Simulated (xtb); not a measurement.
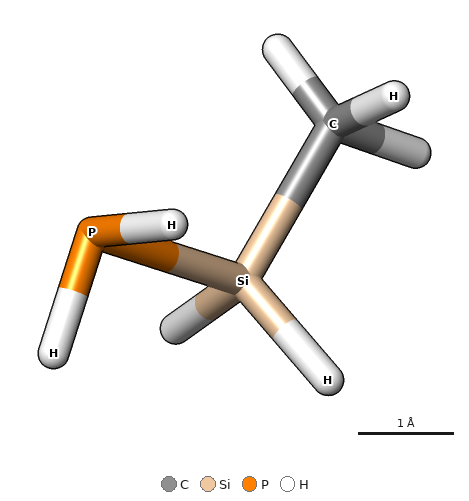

Figure 1. The structure as given in the input (stick view, seen at a tilt).

**CH$_{7}$PSi: geometry relaxation (part 1 of 2)**

System: CH$_{7}$PSi.
Method: GFN1-xTB (xtb 6.7.1).

Input (coord)
```
$coord
     -2.049389084895      1.394995825199     -1.661787359473  c
     -0.213501257560     -1.288094018329      0.097434278986  si
      2.405696945694      0.534055500080      2.846985790316  p
     -3.297798854607      0.408048562090     -3.173076930382  h
     -0.725371372938      2.359474244685     -3.005684990262  h
     -2.974674584557      2.676626980181     -0.526477698321  h
      1.071247945528     -2.983253941163     -1.648030153286  h
     -2.225681635062     -2.872308120386      1.638354755528  h
      3.500056241726     -1.640395659743      3.608961158288  h
      4.068070120266      1.179132409983      1.104752789717  h
$end
```

File detailed.inp
```
$chrg 0
$spin 0
$end
```

Command:
```bash
xtb coord --input detailed.inp -o loose --gfn 1 -P 1 | tee out.txt
```

Output
```
* xtb version 6.7.1
   ID    Z sym.   atoms
    1    6 c      1
    2   14 si     2
    3   15 p      3
    4    1 h      4-10

           -------------------------------------------------
          |                Calculation Setup                |
           -------------------------------------------------

          program call               : xtb coord --input detailed.inp -o loose --gfn 1 -P 1
          coordinate file            : coord
          omp threads                :                     1

           -------------------------------------------------
          |                 G F N 1 - x T B                 |
           -------------------------------------------------

      * Hamiltonian:
        H0-scaling (s, p, d)           1.850000    2.250000    2.000000
        zeta-weighting                 0.000000
      * Dispersion:
        s8                             2.400000
        a1                             0.630000
        a2                             5.000000
        s9                             0.000000
      * Repulsion:
        kExp                           1.500000
        rExp                           1.000000
      * Coulomb:
        alpha                          2.000000
        third order                    atomic
        anisotropic                    false
      * Halogen bond correction:
        rad-scale                      1.300000
        damping                        0.440000

          ...................................................
          :                      SETUP                      :
          :.................................................:
          :  # basis functions                  38          :
          :  # atomic orbitals                  36          :
          :  # shells                           22          :
          :  # electrons                        20          :
          :  # halogen bonds                     0          :
          :  max. iterations                   250          :
          :  Hamiltonian                  GFN1-xTB          :
          :  restarted?                      false          :
          :  GBSA solvation                  false          :
          :  PC potential                    false          :
          :  electronic temp.          300.0000000     K    :
          :  accuracy                    1.0000000          :
          :  -> integral cutoff          0.2500000E+02      :
          :  -> integral neglect         0.1000000E-07      :
          :  -> SCF convergence          0.1000000E-05 Eh   :
          :  -> wf. convergence          0.2000000E-04 e    :
          :  Broyden damping             0.4000000          :
          :  net charge                          0          :
          :  unpaired electrons                  0          :
          ...................................................

 iter      E             dE          RMSdq      gap      omega  full diag
   1    -10.4262698 -0.104263E+02  0.591E+00    5.00       0.0  T
   2    -10.4585160 -0.322462E-01  0.376E+00    5.74       1.0  T
   3    -10.4348826  0.236334E-01  0.183E+00    4.86       1.0  T
   4    -10.4729429 -0.380603E-01  0.186E-01    5.53       1.0  T
   5    -10.4731379 -0.194968E-03  0.388E-02    5.50       1.0  T
   6    -10.4731457 -0.780076E-05  0.917E-03    5.50       3.4  T
   7    -10.4731462 -0.484682E-06  0.172E-03    5.51      18.3  T
   8    -10.4731462 -0.256106E-08  0.416E-04    5.51      76.0  T
   9    -10.4731462 -0.273598E-09  0.160E-04    5.51     197.3  T
  10    -10.4731462 -0.146217E-09  0.137E-05    5.51    2308.8  T

   *** convergence criteria satisfied after 10 iterations ***

         #    Occupation            Energy/Eh            Energy/eV
      -------------------------------------------------------------
         1        2.0000           -0.7351781             -20.0052
       ...           ...                  ...                  ...
         4        2.0000           -0.5190069             -14.1229
         5        2.0000           -0.5089616             -13.8495
         6        2.0000           -0.4961420             -13.5007
         7        2.0000           -0.4680372             -12.7359
         8        2.0000           -0.4498232             -12.2403
         9        2.0000           -0.4364811             -11.8773
        10        2.0000           -0.3977709             -10.8239 (HOMO)
        11                         -0.1954623              -5.3188 (LUMO)
        12                         -0.1829154              -4.9774
        13                         -0.1714092              -4.6643
        14                         -0.1499135              -4.0794
        15                         -0.1306793              -3.5560
       ...                                ...                  ...
        36                          1.5225089              41.4296
      -------------------------------------------------------------
                  HL-Gap            0.2023086 Eh            5.5051 eV
             Fermi-level           -0.2966166 Eh           -8.0713 eV

 SCC (total)                   0 d,  0 h,  0 min,  0.021 sec
 SCC setup                      ...        0 min,  0.000 sec (  0.731%)
 Dispersion                     ...        0 min,  0.000 sec (  0.288%)
 classical contributions        ...        0 min,  0.000 sec (  0.124%)
 integral evaluation            ...        0 min,  0.005 sec ( 23.236%)
 iterations                     ...        0 min,  0.006 sec ( 28.742%)
 molecular gradient             ...        0 min,  0.009 sec ( 44.285%)
 printout                       ...        0 min,  0.001 sec (  2.482%)

         :::::::::::::::::::::::::::::::::::::::::::::::::::::
         ::                     SUMMARY                     ::
         :::::::::::::::::::::::::::::::::::::::::::::::::::::
         :: total energy             -10.367529670497 Eh    ::
         :: gradient norm              0.130054779449 Eh/a0 ::
         :: HOMO-LUMO gap              5.505097690508 eV    ::
         ::.................................................::
         :: SCC energy               -10.473146154958 Eh    ::
         :: -> electrostatic           0.002991166580 Eh    ::
         :: repulsion energy           0.108847337007 Eh    ::
         :: dispersion energy         -0.003230852546 Eh    ::
         :: halogen bond corr.         0.000000000000 Eh    ::
         :: add. restraining           0.000000000000 Eh    ::
         :: total charge              -0.000000000000 e     ::
         :::::::::::::::::::::::::::::::::::::::::::::::::::::

      -----------------------------------------------------------
     |                   =====================                   |
     |                        A N C O P T                        |
     |                   =====================                   |
     |               Approximate Normal Coordinate               |
     |                Rational Function Optimizer                |
      -----------------------------------------------------------
      -----------------------------------------------------------
     |                   =====================                   |
     |                        A N C O P T                        |
     |                   =====================                   |
     |               Approximate Normal Coordinate               |
     |                Rational Function Optimizer                |
      -----------------------------------------------------------

          ...................................................
          :                      SETUP                      :
          :.................................................:
          :   optimization level             loose          :
          :   max. optcycles                   200          :
          :   ANC micro-cycles                  20          :
          :   degrees of freedom                24          :
          :.................................................:
          :   RF solver                   davidson          :
          :   write xtbopt.log                true          :
          :   linear?                        false          :
          :   energy convergence         0.5000000E-04 Eh   :
          :   grad. convergence          0.4000000E-02 Eh/α :
          :   maxmium RF displ.          1.0000000          :
          :   Hlow (freq-cutoff)         0.1000000E-01      :
          :   Hmax (freq-cutoff)         5.0000000          :
          :   S6 in model hess.         20.0000000          :
          ...................................................

generating ANC from exact Hessian ...
Using Lindh-Hessian (1995)
 Shifting diagonal of input Hessian by    9.7984829859452914E-003
 Lowest  eigenvalues of input Hessian
    0.000000    0.000000    0.000000    0.000000    0.000000    0.000000
    0.010000    0.010916    0.011866    0.012874    0.013110    0.013729
    0.016833    0.019991    0.023338    0.032846    0.043199    0.074358
 Highest eigenvalues
    0.553269    0.765881    0.772122    0.879008    0.902806    1.228931

........................................................................
.............................. CYCLE    1 ..............................
........................................................................

 iter      E             dE          RMSdq      gap      omega  full diag
   1    -10.4731462 -0.104731E+02  0.524E-06    5.51       0.0  T
   2    -10.4731462 -0.120792E-12  0.158E-06    5.51   20055.9  T
   3    -10.4731462 -0.159872E-13  0.134E-06    5.51   23683.6  T
     SCC iter.                  ...        0 min,  0.001 sec
     gradient                   ...        0 min,  0.008 sec
 * total energy  :   -10.3675297 Eh     change       -0.1140421E-11 Eh
   gradient norm :     0.1300547 Eh/α   predicted     0.0000000E+00 (-100.00%)
   displ. norm   :     0.3185609 α      lambda       -0.2455640E-01
   maximum displ.:     0.1225605 α      in ANC's #13, #16, #10, ...

........................................................................
.............................. CYCLE    2 ..............................
........................................................................

 iter      E             dE          RMSdq      gap      omega  full diag
   1    -10.4865630 -0.104866E+02  0.260E-01    5.53       0.0  T
   2    -10.4867546 -0.191662E-03  0.803E-02    5.55       1.0  T
   3    -10.4868039 -0.492155E-04  0.894E-02    5.54       1.0  T
   4    -10.4868504 -0.465778E-04  0.167E-02    5.54       1.9  T
   5    -10.4868508 -0.370585E-06  0.588E-03    5.54       5.4  T
   6    -10.4868509 -0.101566E-06  0.685E-04    5.54      46.2  T
   7    -10.4868509 -0.112678E-08  0.101E-04    5.54     313.5  T
   8    -10.4868509 -0.552021E-10  0.149E-05    5.54    2121.2  T
     SCC iter.                  ...        0 min,  0.004 sec
     gradient                   ...        0 min,  0.009 sec
 * total energy  :   -10.3832716 Eh     change       -0.1574195E-01 Eh
   gradient norm :     0.0452766 Eh/α   predicted    -0.1352420E-01 ( -14.09%)
   displ. norm   :     0.2255014 α      lambda       -0.5719005E-02
   maximum displ.:     0.1124271 α      in ANC's #5, #17, #6, ...

........................................................................
.............................. CYCLE    3 ..............................
........................................................................

 iter      E             dE          RMSdq      gap      omega  full diag
   1    -10.4873951 -0.104874E+02  0.136E-01    5.47       0.0  T
   2    -10.4874857 -0.906357E-04  0.101E-01    5.46       1.0  T
   3    -10.4875035 -0.178115E-04  0.304E-02    5.47       1.0  T
   4    -10.4875174 -0.139506E-04  0.151E-02    5.46       2.1  T
   5    -10.4875180 -0.600188E-06  0.241E-03    5.46      13.1  T
   6    -10.4875181 -0.223404E-07  0.702E-04    5.46      45.1  T
   7    -10.4875181 -0.960258E-09  0.102E-04    5.46     309.3  T
   8    -10.4875181 -0.136815E-10  0.127E-05    5.46    2494.8  T
     SCC iter.                  ...        0 min,  0.004 sec
     gradient                   ...        0 min,  0.009 sec
 * total energy  :   -10.3850520 Eh     change       -0.1780340E-02 Eh
   gradient norm :     0.0202259 Eh/α   predicted    -0.3004908E-02 (  68.78%)
   displ. norm   :     0.0895474 α      lambda       -0.1206047E-02
   maximum displ.:     0.0424464 α      in ANC's #6, #17, #16, ...

........................................................................
.............................. CYCLE    4 ..............................
........................................................................

 iter      E             dE          RMSdq      gap      omega  full diag
   1    -10.4881299 -0.104881E+02  0.750E-02    5.46       0.0  T
   2    -10.4881883 -0.583859E-04  0.575E-02    5.47       1.0  T
   3    -10.4882297 -0.413572E-04  0.179E-02    5.47       1.8  T
   4    -10.4882299 -0.248402E-06  0.535E-03    5.47       5.9  T
   5    -10.4882300 -0.910286E-07  0.146E-03    5.47      21.7  T
   6    -10.4882300 -0.105164E-07  0.259E-04    5.47     122.0  T
   7    -10.4882300 -0.153589E-09  0.301E-05    5.47    1051.5  T
   8    -10.4882300 -0.198774E-11  0.487E-06    5.47    6499.2  T
     SCC iter.                  ...        0 min,  0.004 sec
     gradient                   ...        0 min,  0.009 sec
 * total energy  :   -10.3856363 Eh     change       -0.5843853E-03 Eh
   gradient norm :     0.0028110 Eh/α   predicted    -0.6078587E-03 (   4.02%)
   displ. norm   :     0.0455860 α      lambda       -0.7108550E-04
   maximum displ.:     0.0257769 α      in ANC's #10, #4, #8, ...

........................................................................
.............................. CYCLE    5 ..............................
........................................................................

 iter      E             dE          RMSdq      gap      omega  full diag
   1    -10.4877517 -0.104878E+02  0.132E-02    5.47       0.0  T
   2    -10.4877534 -0.170132E-05  0.751E-03    5.46       4.2  T
   3    -10.4877545 -0.108606E-05  0.248E-03    5.46      12.8  T
   4    -10.4877545 -0.198926E-07  0.128E-03    5.46      24.8  T
   5    -10.4877545 -0.549434E-08  0.396E-04    5.46      79.8  T
   6    -10.4877545 -0.910461E-09  0.894E-05    5.46     353.8  T
   7    -10.4877545 -0.356231E-10  0.539E-06    5.46    5868.8  T
     SCC iter.                  ...        0 min,  0.003 sec
     gradient                   ...        0 min,  0.009 sec
 * total energy  :   -10.3856590 Eh     change       -0.2263258E-04 Eh
   gradient norm :     0.0016701 Eh/α   predicted    -0.3561578E-04 (  57.37%)
   displ. norm   :     0.0363402 α      lambda       -0.2147047E-04
   maximum displ.:     0.0290231 α      in ANC's #7, #10, #9, ...

   *** GEOMETRY OPTIMIZATION CONVERGED AFTER 5 ITERATIONS ***
```

The xtb run behind this (10 atoms in its input) needed 0.18 s of wall time on one thread of Intel Xeon at 2.5 GHz (Skylake/Cascade Lake). The host was shared with other jobs.
